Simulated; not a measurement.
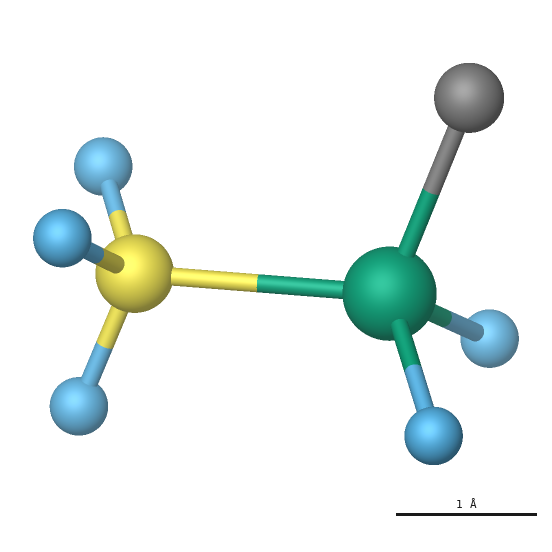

(Drawn from a calculation with the program.)

The picture shows a molecular structure as a ball-and-stick model. Colours: silicon teal, fluorine grey, hydrogen blue, carbon yellow.

> What is the molecular formula?

CH₅FSi, 8 atoms: 1 carbon, 5 hydrogen, 1 fluorine and 1 silicon.

> What is the point group of this geometry?

Cs.

> How many atoms are distinct by symmetry?

6: 1 Si, 1 F, 2 H, 1 C, 1 H, 2 H.

Time and hardware: the PBE0-D4/def2-TZVP relaxation behind this (8 atoms in its input) needed 18 s of wall time on 4 threads of AMD EPYC. The host was shared with other jobs. The program was a development build.
